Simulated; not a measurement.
# TaTiSi4: what the fields show

```
Ti Ta Si
1.0
     3.59179    0.00000    0.00000
     0.00000    3.55812    0.00000
     0.00000    0.00000   13.78423
Ti Ta Si
2 2 8
Direct
  0.50000 0.00000 0.10442
  0.50000 0.50000 0.60442
  0.00000 0.50000 0.39265
  0.00000 0.00000 0.89265
  0.50000 0.00000 0.44614
  0.50000 0.50000 0.94614
  0.00000 0.50000 0.06390
  0.00000 0.00000 0.56390
  0.50000 0.50000 0.24676
  0.50000 0.00000 0.74676
  0.00000 0.00000 0.24612
  0.00000 0.50000 0.74612
```

Space group Amm2; a structure generated by program, which may or may not match a known phase; computed without spin polarisation.

The calculation used an electronic-structure code, DFT PBE, scalar-relativistic, plane waves, PAW.

Core electrons are frozen (PAW), and the valence fields are smoothed inside the atomic spheres.

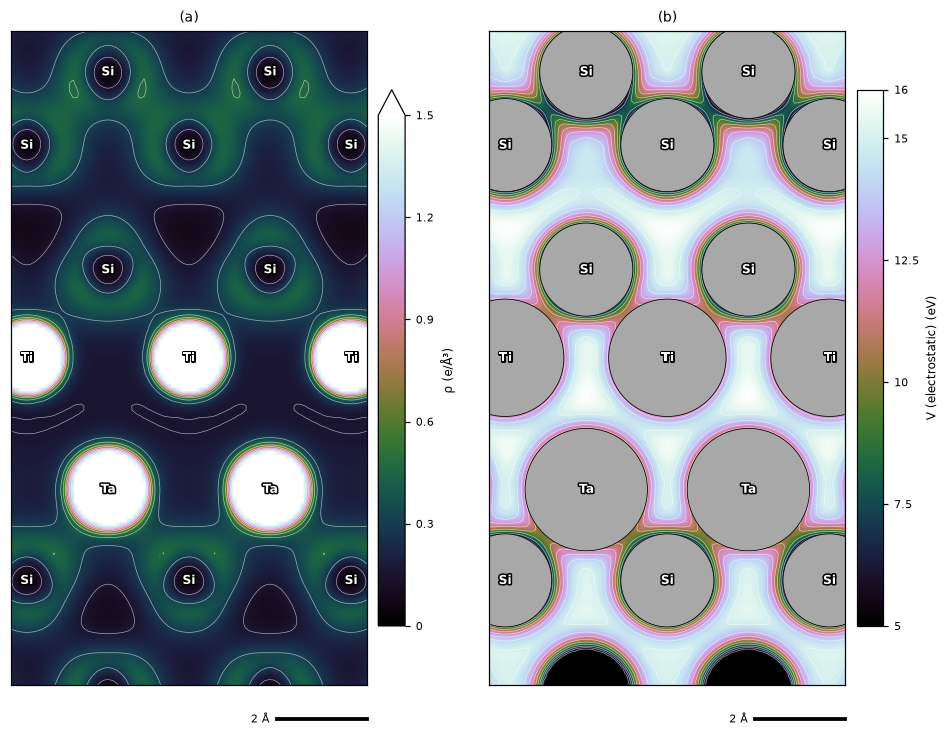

Figure 1. (a) valence pseudo-density; (b) electrostatic potential (local pseudopotential plus Hartree) felt by an electron on the (010) plane of the conventional cell. Grey discs cover the atomic cores in the potential map.

Question: What does the map show?

Answer: Atoms in the plane: Ti, Ta and Si. Si–Si (2.42 Å): ρ at the midpoint is about 0.43 e/Å³. Ti–Si (2.65 Å): ρ at the midpoint is about 0.3 e/Å³. Ta–Si (2.70 Å): the density is about 0.36 e/Å³ at the midpoint. Between the atoms the lowest density in this plane is 0.08 e/Å³. Outside the cores the potential energy rises away from the atoms and is highest about 1.8 Å from the nearest atoms; its zero is arbitrary.

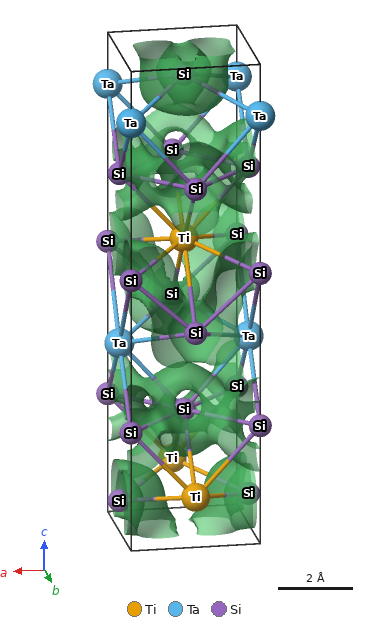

Figure 2. Isosurface of the ELF at 0.6 (green), seen at an oblique angle. Only the valence region is drawn (cores and ρ < 0.01 e/Å³ removed). Sticks mark near contacts.

Question: Identify the bonds, lone pairs and shells in this picture.

Answer: The surface consists of channels that run through the cell in one direction and sheets that run through the cell in two directions, counted in one cell of 12 atoms. Regions shared between cells count once. Along the contacts the grid gives the following. Si–Si (2.42 Å): the ELF peaks at about 0.70 between the atoms. Ti–Si (2.59 Å): the ELF peaks at about 0.75 in the valence shell of Si, 0.9 Å from its nucleus, and is about 0.40 at the midpoint.

Question: How much charge does the calculation move between the atoms?

Answer: Electrons move from Ti and Ta towards Si. Bader charges: Ti +1.14, Ta +0.90 and Si −0.65 to −0.39 e.

Question: Does the calculation give a band gap?

Answer: It is metallic or semimetallic at this level of theory: no gap opens.

Time and hardware: the PBE single point behind this (6 atoms in its input) took 80 s (wall time) on 4 threads of Arm Neoverse V1, with a peak memory of 1.2 GiB. Launch command: `dft run input.yaml --threads 4 --pin off --max-ram 8192MiB --backend cpu --events-out ev --progress --plain --runs-dir out`. The host was shared, so the time is rough. The program was a development build.
